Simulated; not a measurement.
CClFSi (SMILES F[Si]#CCl)

| atom | x (Å) | y (Å) | z (Å) |
| --- | --- | --- | --- |
| C | -0.0322 | 0.8639 | 0.6967 |
| Cl | 1.2818 | 1.8273 | 0.9805 |
| F | -2.3250 | -0.7252 | -0.0143 |
| Si | -1.2142 | 0.3946 | -0.4850 |

Geometry: PBE-D3(BJ)/def2-SVP.

Computed with isolated molecule in a Gaussian basis; Kohn-Sham density functional theory, functional PBE0.

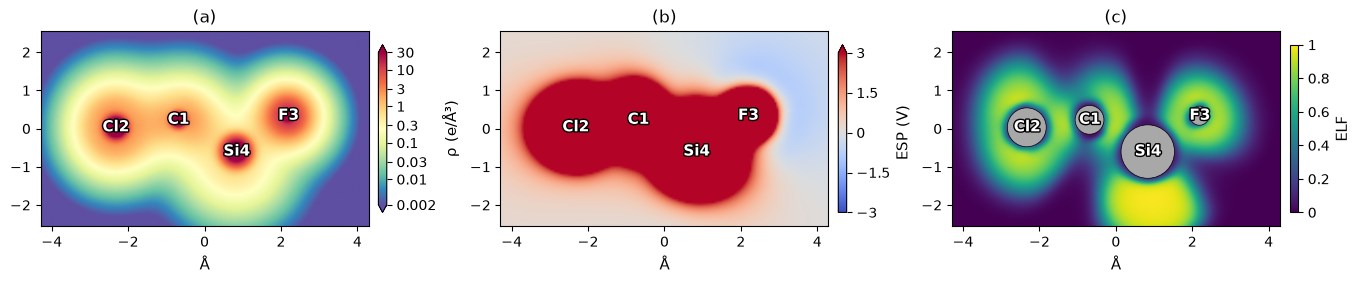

Figure 1. (a) total electron density; (b) molecular electrostatic potential; (c) ELF on the molecular plane. Grey discs cover the atomic cores in the ELF map.

**Interpret the plot.**

Atoms in the plane: C, Cl, F and Si.
Si–F (1.65 Å): ρ is about 1 e/Å³ halfway; the ELF peaks at about 0.80 in the valence shell of F, 0.6 Å from its nucleus, and is about 0.50 at the midpoint.
C–Cl (1.65 Å): ρ is about 1.7 e/Å³ halfway; the ELF peaks at about 0.85 between the atoms, as expected for a covalent bond.
C–Si (1.74 Å): the density is about 0.97 e/Å³ at the midpoint; the ELF peaks at about 0.85 between the atoms (localised, covalent bonding).
The ELF also peaks beside Si4, Cl2 and F3, away from the bonds: lone-pair regions.
In this plane, outside the dense part of the molecule, the potential is most negative (−0.8 V) near F3.

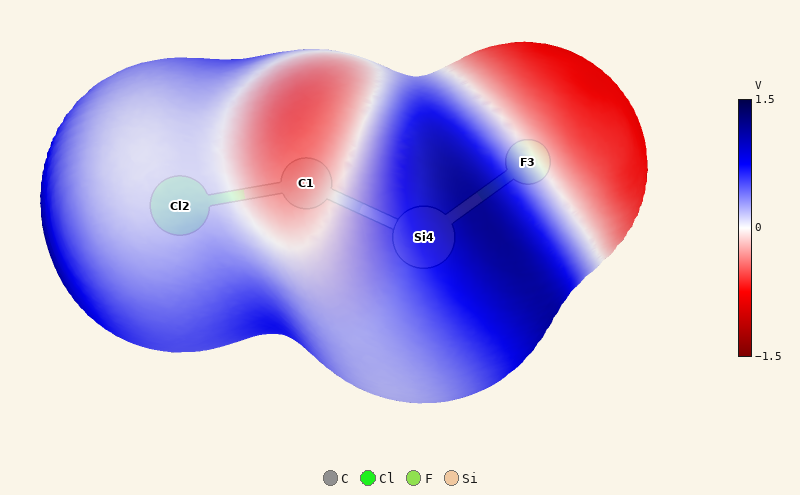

Figure 2. The molecular electrostatic potential painted on the density surface at 0.002 e/bohr³, seen at a tilt; the colour scale runs from red (negative) to blue (positive).

**Which sites attract a positive test charge, and which a negative one?**

A positive charge is drawn to the negative regions and a negative charge to the positive ones. The most negative region (about −0.8 V) lies over F3, the most positive (about +1.3 V) over Cl2. Cl2 shows a σ-hole: about +1.3 V at the tip opposite its bond, against about +0.3 V on its flanks.

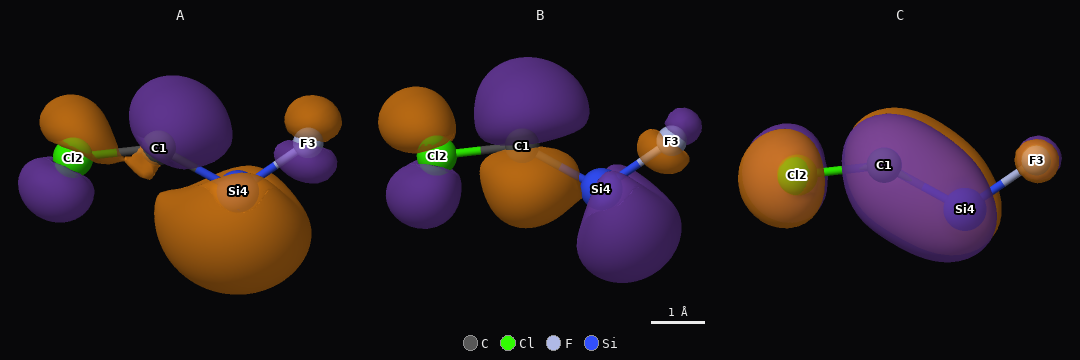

Figure 3. Three frontier orbitals at ±0.1 Å⁻³ᐟ² (orange and purple are the two phases), in no order.

**Which picture is the HOMO−1, the HOMO and the LUMO?**

A is the HOMO−1 (−7.79 eV). Its weight (Hirshfeld) is mainly on Si4 (about 60 %), C1 (about 20 %), Cl2 (about 10 %) and F3 (about 5 %); it is symmetric in the molecular plane (an in-plane orbital: σ, lone-pair or in-plane π type). C is the HOMO (−6.61 eV). By Hirshfeld shares it lies mainly on C1 (about 45 %), Si4 (about 30 %) and Cl2 (about 25 %); it changes sign across the molecular plane (π type); π-bonding across C1–Si4; π-antibonding (a node) across C1–Cl2. B is the LUMO (−4.05 eV). By Hirshfeld shares it lies mainly on C1 (about 45 %), Si4 (about 35 %) and Cl2 (about 20 %); it is symmetric in the molecular plane (an in-plane orbital: σ, lone-pair or in-plane π type).

**What is the HOMO–LUMO gap?**

2.56 eV between the orbital energies.

Timing: the run behind this (4 atoms in its input) took 11 s on one thread of Intel Xeon at 2.5 GHz (Skylake/Cascade Lake). Command: `dft run input.yaml --threads 1 --pin off --max-ram 2610MiB --events-out events.jsonl --progress --plain --runs-dir runs`. The host was shared, so the time is rough. The program was a development build.
